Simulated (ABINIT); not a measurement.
## Be3Cl: phonon calculation (part 1 of 3)

System: Be3Cl (P4/mmm, 4 atoms in the cell).
Method: Kohn-Sham DFT of a periodic cell, PBE with D3, SPMS NC PBE v1.0, no spin polarisation (ABINIT 10.8.3).

The structure was made by swapping elements on the sites of another compound; it need not be a known phase.

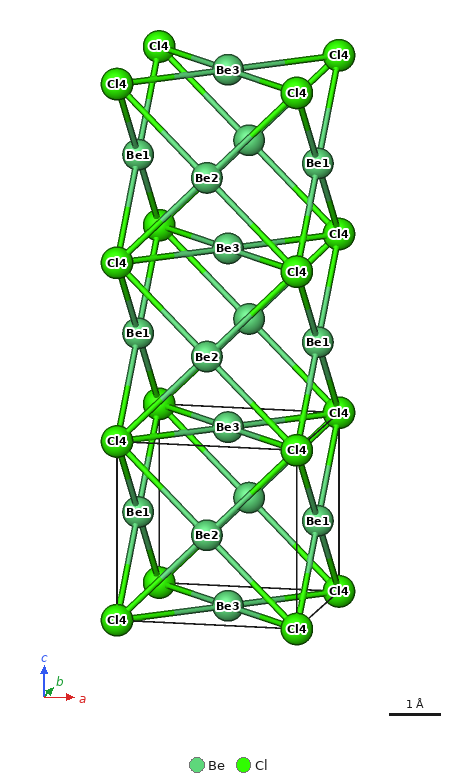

The input geometry (ball-and-stick view of the cell of the calculation, repeated 1 × 1 × 3, seen slightly off an axis; atoms are numbered from 1 in the order of the input). An atom can appear more than once, as a periodic image.

Input
```
ndtset 2

pp_dirpath "./"
pseudos "04_Be_4_1.8_1.9_pbe_v1.0.psp8, 17_Cl_7_1.9_1.9_pbe_n_v1.0.psp8"

acell 3*1.0
rprim
     6.8655482609     0.0000000000     0.0000000000
     0.0000000000     6.8655482609     0.0000000000
     0.0000000000     0.0000000000     6.7949798024
ntypat 2
znucl 4 17
natom 4
typat 1 1 1 2
xred
            0.0            1/2            1/2
            1/2            0.0            1/2
            1/2            1/2            0.0
            0.0            0.0            0.0

ecut 598.650497 eV

ngkpt 6 6 6
nshiftk 1
shiftk 0.5 0.5 0.5

ixc 11
vdw_xc 6

nband 18
occopt 3
tsmear 0.00183747

nstep 80
nline 2

prteig 0
prtebands 0
prtwf 0
prtden 0
prtpot 0

kptopt1 1
tolvrs1 1.0e-15
prtwf1 1
tolwfr1 1.0e-14
nbdbuf1 4
nline1 6

rfphon2 1
rfatpol2 1 4
rfdir2 1 1 1
getwfk2 1
kptopt2 2
nqpt2 1
qpt2 0.0 0.0 0.0
tolvrs2 1.0e-5
```

File mrgddb.in
```
merged_DDB
Be3Cl
2
runo_DS1_DDB
runo_DS2_DDB
```

File anaddb.abi
```
ddb_filepath "merged_DDB"
output_file "anaddb.abo"
outdata_prefix "ana"
asr 1
chneut 0
dipdip 0
dieflag 0
enunit 0
eivec 0
nph1l 1
qph1l 0.0 0.0 0.0 1.0
```

Run on 1 thread of Intel Xeon (Granite Rapids), 32 GiB of memory available, shared host.

Launch command:
```bash
abinit run.abi > log 2>&1
mrgddb < mrgddb.in > mrgddb.log 2>&1
anaddb anaddb.abi > anaddb.log 2>&1
```

Output
```
.Version 10.8.3 of ABINIT
 DATASET    1 : space group P4/m m m (#123); Bravais tP (primitive tetrag.)
================================================================================
 Values of the parameters that define the memory need for DATASET  1.
     intxc =       0    ionmov =       0      iscf =       7    lmnmax =       6
     lnmax =       6     mgfft =      30  mpssoang =       3    mqgrid =    3001
     natom =       4  nloc_mem =       1    nspden =       1   nspinor =       1
    nsppol =       1      nsym =      16    n1xccc =    2501    ntypat =       2
    occopt =       3   xclevel =       2
       mpw =        1587          nfft =       27000          nkpt =          18
================================================================================
================================================================================

 DATASET    2 : space group P4/m m m (#123); Bravais tP (primitive tetrag.)
================================================================================
 Values of the parameters that define the memory need for DATASET  2 (RF).
     intxc =       0      iscf =       7    lmnmax =       6     lnmax =       6
     mgfft =      30  mpssoang =       3    mqgrid =    3001     natom =       4
  nloc_mem =       1    nspden =       1   nspinor =       1    nsppol =       1
      nsym =      16    n1xccc =    2501    ntypat =       2    occopt =       3
   xclevel =       2
      nfft =       27000          nkpt =         108
================================================================================
================================================================================

--------------------------------------------------------------------------------
------------- Echo of variables that govern the present computation ------------
--------------------------------------------------------------------------------
 -outvars: echo values of preprocessed input variables --------
            acell      1.0000000000E+00  1.0000000000E+00  1.0000000000E+00 Bohr
              amu      9.01218200E+00  3.54527000E+01
             ecut      2.20000000E+01 Hartree
           getwfk1          0
           getwfk2          1
              ixc          11
           jdtset        1    2
                       outvar_i_n : Printing only first  50 k-points.
           kptopt1          1
           kptopt2          2
         kptrlatt        6    0    0      0    6    0      0    0    6
          kptrlen      4.07698788E+01
            natom           4
            nband1         18
            nband2         18
           nbdbuf1          4
           nbdbuf2          2
           ndtset           2
            ngfft          30      30      30
             nkpt1         18
             nkpt2        108
            nline1          6
            nline2          2
             nqpt1          0
             nqpt2          1
            nstep          80
             nsym          16
           ntypat           2
                       prtocc : prtvol=0, do not print more k-points.
           occopt           3
        optdriver1          0
        optdriver2          1
           prtden           0
        prtebands           0
           prteig           0
            prtwf1          1
            prtwf2          0
           rfphon1          0
           rfphon2          1
            rprim      6.8655482609E+00  0.0000000000E+00  0.0000000000E+00
                       0.0000000000E+00  6.8655482609E+00  0.0000000000E+00
                       0.0000000000E+00  0.0000000000E+00  6.7949798024E+00
           shiftk      5.00000000E-01  5.00000000E-01  5.00000000E-01
          spgroup         123
           tolvrs1     1.00000000E-15
           tolvrs2     1.00000000E-05
           tolwfr1     1.00000000E-14
           tolwfr2     0.00000000E+00
           tsmear      1.83747000E-03 Hartree
            typat      1  1  1  2
           vdw_xc           6
                       outvars : Printing only first  50 k-points.
           xangst      0.0000000000E+00  1.8165458388E+00  1.7978742288E+00
                       1.8165458388E+00  0.0000000000E+00  1.7978742288E+00
                       1.8165458388E+00  1.8165458388E+00  0.0000000000E+00
                       0.0000000000E+00  0.0000000000E+00  0.0000000000E+00
            xcart      0.0000000000E+00  3.4327741304E+00  3.3974899012E+00
                       3.4327741304E+00  0.0000000000E+00  3.3974899012E+00
                       3.4327741304E+00  3.4327741304E+00  0.0000000000E+00
                       0.0000000000E+00  0.0000000000E+00  0.0000000000E+00
             xred      0.0000000000E+00  5.0000000000E-01  5.0000000000E-01
                       5.0000000000E-01  0.0000000000E+00  5.0000000000E-01
                       5.0000000000E-01  5.0000000000E-01  0.0000000000E+00
                       0.0000000000E+00  0.0000000000E+00  0.0000000000E+00
            znucl        4.00000   17.00000

================================================================================

 chkinp: Checking input parameters for consistency, jdtset=   1.

 chkinp: Checking input parameters for consistency, jdtset=   2.

================================================================================
== DATASET  1 ==================================================================

--- !DatasetInfo
iteration_state: {dtset: 1, }
dimensions: {natom: 4, nkpt: 18, mband: 18, nsppol: 1, nspinor: 1, nspden: 1, mpw: 1587, }
cutoff_energies: {ecut:  22.0, pawecutdg:  -1.0, }
electrons: {nelect:   1.90000000E+01, charge:   0.00000000E+00, occopt:   3.00000000E+00, tsmear:   1.83747000E-03, }
meta: {optdriver: 0, ionmov: 0, optcell: 0, iscf: 7, paral_kgb: 0, }
...

 Exchange-correlation functional for the present dataset will be:
  GGA: Perdew-Burke-Ernzerhof functional - ixc=11
  J.P.Perdew, K.Burke, M.Ernzerhof, PRL 77, 3865 (1996)

 Real(R)+Recip(G) space primitive vectors, cartesian coordinates (Bohr,Bohr^-1):
 R(1)=  6.8655483  0.0000000  0.0000000  G(1)=  0.1456548  0.0000000  0.0000000
 R(2)=  0.0000000  6.8655483  0.0000000  G(2)=  0.0000000  0.1456548  0.0000000
 R(3)=  0.0000000  0.0000000  6.7949798  G(3)=  0.0000000  0.0000000  0.1471675
 Unit cell volume ucvol=  3.2028649E+02 bohr^3
 Angles (23,13,12)=  9.00000000E+01  9.00000000E+01  9.00000000E+01 degrees

 getcut: wavevector=  0.0000  0.0000  0.0000  ngfft=  30  30  30
         ecut(hartree)=     22.000   => boxcut(ratio)=   2.06952

--- Pseudopotential description ------------------------------------------------
- pspini: atom type   1  psp file is ./04_Be_4_1.8_1.9_pbe_v1.0.psp8
   4.00000   4.00000    220120                znucl, zion, pspdat
    8   11    1    4       400   0.00000      pspcod,pspxc,lmax,lloc,mmax,r2well
    3.99000000000000    0.00000000000000    0.00000000000000   rchrg,fchrg,qchrg
     nproj     2     2
     extension_switch     1

- pspini: atom type   2  psp file is ./17_Cl_7_1.9_1.9_pbe_n_v1.0.psp8
  17.00000   7.00000    220124                znucl, zion, pspdat
    8   11    2    4       600   0.00000      pspcod,pspxc,lmax,lloc,mmax,r2well
    5.99000000000000    8.00000000000000    0.00000000000000   rchrg,fchrg,qchrg
     nproj     2     2     2
     extension_switch     1

   7.19303532E+02                                ecore*ucvol(ha*bohr**3)
--------------------------------------------------------------------------------

================================================================================

--- !BeginCycle
iteration_state: {dtset: 1, }
solver: {iscf: 7, nstep: 80, nline: 6, wfoptalg: 0, }
tolerances: {tolwfr: 1.00E-14, tolvrs: 1.00E-15, }
...

     iter   Etot(hartree)      deltaE(h)  residm     vres2
 ETOT  1  -56.598554739972    -5.660E+01 4.143E-02 6.755E+01
 ETOT  2  -56.652388037559    -5.383E-02 2.441E-06 1.544E+01
 ETOT  3  -56.658946911732    -6.559E-03 1.602E-04 2.058E-01
 ETOT  4  -56.658996543575    -4.963E-05 1.524E-06 6.310E-03
 ETOT  5  -56.658998443909    -1.900E-06 4.881E-08 8.834E-05
 ETOT  6  -56.658998466816    -2.291E-08 4.990E-10 1.839E-06
 ETOT  7  -56.658998467459    -6.424E-10 1.628E-11 8.450E-09
 ETOT  8  -56.658998467460    -1.286E-12 5.421E-14 2.305E-10
 ETOT  9  -56.658998467461    -1.137E-12 6.224E-15 1.001E-11
 ETOT 10  -56.658998467460     9.166E-13 6.162E-15 2.133E-13
 ETOT 11  -56.658998467461    -6.182E-13 6.164E-15 4.634E-15
 ETOT 12  -56.658998467460     2.771E-13 6.164E-15 6.605E-18

 At SCF step   12  max residual=  6.16E-15 < tolwfr=  1.00E-14 AND vres2   =  6.60E-18 < tolvrs=  1.00E-15 =>converged.

 Cartesian components of stress tensor (hartree/bohr^3)
  sigma(1 1)=  2.03790191E-05  sigma(3 2)=  0.00000000E+00
  sigma(2 2)=  2.03790191E-05  sigma(3 1)=  0.00000000E+00
  sigma(3 3)=  7.92305338E-05  sigma(2 1)=  0.00000000E+00

--- !ResultsGS
iteration_state: {dtset: 1, }
comment   : Summary of ground state results
lattice_vectors:
- [  6.8655483,   0.0000000,   0.0000000, ]
- [  0.0000000,   6.8655483,   0.0000000, ]
- [  0.0000000,   0.0000000,   6.7949798, ]
lattice_lengths: [   6.86555,    6.86555,    6.79498, ]
lattice_angles: [ 90.000,  90.000,  90.000, ] # degrees, (23, 13, 12)
lattice_volume:   3.2028649E+02
convergence: {deltae:  2.771E-13, res2:  6.605E-18, residm:  6.164E-15, diffor: null, }
etotal    :  -5.66589985E+01
entropy   :   0.00000000E+00
fermie    :   1.93601930E-01
cartesian_stress_tensor: # hartree/bohr^3
- [  2.03790191E-05,   0.00000000E+00,   0.00000000E+00, ]
- [  0.00000000E+00,   2.03790191E-05,   0.00000000E+00, ]
- [  0.00000000E+00,   0.00000000E+00,   7.92305338E-05, ]
pressure_GPa:  -1.1767E+00
xred      :
- [  0.0000E+00,   5.0000E-01,   5.0000E-01, Be]
- [  5.0000E-01,   0.0000E+00,   5.0000E-01, Be]
- [  5.0000E-01,   5.0000E-01,   0.0000E+00, Be]
- [  0.0000E+00,   0.0000E+00,   0.0000E+00, Cl]
cartesian_forces: # hartree/bohr
- [ -0.00000000E+00,  -0.00000000E+00,  -0.00000000E+00, ]
- [ -0.00000000E+00,  -0.00000000E+00,  -0.00000000E+00, ]
- [ -0.00000000E+00,  -0.00000000E+00,  -0.00000000E+00, ]
- [ -0.00000000E+00,  -0.00000000E+00,  -0.00000000E+00, ]
force_length_stats: {min:   0.00000000E+00, max:   0.00000000E+00, mean:   0.00000000E+00, }
...

 Integrated electronic density in atomic spheres:
 ------------------------------------------------
 Atom  Sphere_radius  Integrated_density
    1        2.00000          2.90281995
    2        2.00000          2.90281995
    3        2.00000          2.90467492
    4        2.00000          5.02473952
================================================================================

 ----iterations are completed or convergence reached----

 Mean square residual over all n,k,spin=   28.248E-16; max=  61.636E-16
 reduced coordinates (array xred) for    4 atoms
       0.000000000000      0.500000000000      0.500000000000
       0.500000000000      0.000000000000      0.500000000000
       0.500000000000      0.500000000000      0.000000000000
       0.000000000000      0.000000000000      0.000000000000
 rms dE/dt=  0.0000E+00; max dE/dt=  0.0000E+00; dE/dt below (all hartree)
    1       0.000000000000      0.000000000000      0.000000000000
    2       0.000000000000      0.000000000000      0.000000000000
    3       0.000000000000      0.000000000000      0.000000000000
    4       0.000000000000      0.000000000000      0.000000000000

 cartesian coordinates (angstrom) at end:
    1      0.00000000000000     1.81654583877914     1.79787422876843
    2      1.81654583877914     0.00000000000000     1.79787422876843
    3      1.81654583877914     1.81654583877914     0.00000000000000
    4      0.00000000000000     0.00000000000000     0.00000000000000

 cartesian forces (hartree/bohr) at end:
    1     -0.00000000000000    -0.00000000000000    -0.00000000000000
    2     -0.00000000000000    -0.00000000000000    -0.00000000000000
    3     -0.00000000000000    -0.00000000000000    -0.00000000000000
    4     -0.00000000000000    -0.00000000000000    -0.00000000000000
 frms,max,avg= 0.0000000E+00 0.0000000E+00   0.000E+00  0.000E+00  0.000E+00 h/b

 cartesian forces (eV/Angstrom) at end:
    1     -0.00000000000000    -0.00000000000000    -0.00000000000000
    2     -0.00000000000000    -0.00000000000000    -0.00000000000000
    3     -0.00000000000000    -0.00000000000000    -0.00000000000000
    4     -0.00000000000000    -0.00000000000000    -0.00000000000000
 frms,max,avg= 0.0000000E+00 0.0000000E+00   0.000E+00  0.000E+00  0.000E+00 e/A
 length scales=  1.000000000000  1.000000000000  1.000000000000 bohr
              =  0.529177210544  0.529177210544  0.529177210544 angstroms
 Fermi (or HOMO) energy (hartree) =   0.19360   Average Vxc (hartree)=  -0.38837
 Eigenvalues (hartree) for nkpt=  18  k points:
 kpt#   1, nband= 18, wtk=  0.03704, kpt=  0.0833  0.0833  0.0833 (reduced coord)
  -3.54736   -3.54730   -3.54595   -0.50710   -0.09046   -0.07332   -0.07147    0.00898
   0.22258    0.22447    0.22711    0.26758    0.26950    0.38367    0.38413    0.43087
   0.51648    0.54953
      occupation numbers for kpt#   1
   2.00000    2.00000    2.00000    2.00000    2.00000    2.00000    2.00000    2.00000
   0.00000    0.00000    0.00000    0.00000    0.00000    0.00000    0.00000    0.00000
   0.00000    0.00000
 prteigrs : prtvol=0 or 1, do not print more k-points.

--- !EnergyTerms
iteration_state     : {dtset: 1, }
comment             : Components of total free energy in Hartree
kinetic             :  2.53926519436645E+01
hartree             :  6.59933567336788E+00
xc                  : -1.08621201629536E+01
Ewald energy        : -3.13508830428324E+01
psp_core            :  2.24581290864967E+00
local_psp           : -1.91704564322569E+01
non_local_psp       : -2.94891818566815E+01
VdWaals_dft_d       : -2.34105256734007E-02
internal            : -5.66582514947159E+01
'-kT*entropy'       : -7.46972744523595E-04
total_energy        : -5.66589984674604E+01
total_energy_eV     : -1.54176989160851E+03
band_energy         : -2.23070473045772E+01
...

 Cartesian components of stress tensor (hartree/bohr^3)
  sigma(1 1)=  2.03790191E-05  sigma(3 2)=  0.00000000E+00
  sigma(2 2)=  2.03790191E-05  sigma(3 1)=  0.00000000E+00
  sigma(3 3)=  7.92305338E-05  sigma(2 1)=  0.00000000E+00

-Cartesian components of stress tensor (GPa)         [Pressure= -1.1767E+00 GPa]
- sigma(1 1)=  5.99571442E-01  sigma(3 2)=  0.00000000E+00
- sigma(2 2)=  5.99571442E-01  sigma(3 1)=  0.00000000E+00
- sigma(3 3)=  2.33104278E+00  sigma(2 1)=  0.00000000E+00

================================================================================
== DATASET  2 ==================================================================

--- !DatasetInfo
iteration_state: {dtset: 2, }
dimensions: {natom: 4, nkpt: 108, mband: 18, nsppol: 1, nspinor: 1, nspden: 1, mpw: 1587, }
cutoff_energies: {ecut:  22.0, pawecutdg:  -1.0, }
electrons: {nelect:   1.90000000E+01, charge:   0.00000000E+00, occopt:   3.00000000E+00, tsmear:   1.83747000E-03, }
meta: {optdriver: 1, rfphon: 1, }
...

 mkfilename : getwfk/=0, take file _WFK from output of DATASET   1.

 Exchange-correlation functional for the present dataset will be:
  GGA: Perdew-Burke-Ernzerhof functional - ixc=11
  J.P.Perdew, K.Burke, M.Ernzerhof, PRL 77, 3865 (1996)

 Real(R)+Recip(G) space primitive vectors, cartesian coordinates (Bohr,Bohr^-1):
 R(1)=  6.8655483  0.0000000  0.0000000  G(1)=  0.1456548  0.0000000  0.0000000
 R(2)=  0.0000000  6.8655483  0.0000000  G(2)=  0.0000000  0.1456548  0.0000000
 R(3)=  0.0000000  0.0000000  6.7949798  G(3)=  0.0000000  0.0000000  0.1471675
 Unit cell volume ucvol=  3.2028649E+02 bohr^3
 Angles (23,13,12)=  9.00000000E+01  9.00000000E+01  9.00000000E+01 degrees
 setup1 : take into account q-point for computing boxcut.

 getcut: wavevector=  0.0000  0.0000  0.0000  ngfft=  30  30  30
         ecut(hartree)=     22.000   => boxcut(ratio)=   2.06952
--------------------------------------------------------------------------------

 ==>  initialize data related to q vector <==

 The list of irreducible perturbations for this q vector is:
    1)    idir= 1    ipert=   1
    2)    idir= 2    ipert=   1
    3)    idir= 3    ipert=   1
    4)    idir= 1    ipert=   3
    5)    idir= 3    ipert=   3
    6)    idir= 1    ipert=   4
    7)    idir= 3    ipert=   4

================================================================================

 The perturbation idir=   1  ipert=   2 is
 symmetric of a previously calculated perturbation.
 So, its SCF calculation is not needed.

 The perturbation idir=   2  ipert=   2 is
 symmetric of a previously calculated perturbation.
 So, its SCF calculation is not needed.
```

Time and hardware: the PBE+D3 phonon run behind this took 59 s on one thread of Intel Xeon 6975P-C (Granite Rapids). The machine was shared with other jobs, which can slow a run.
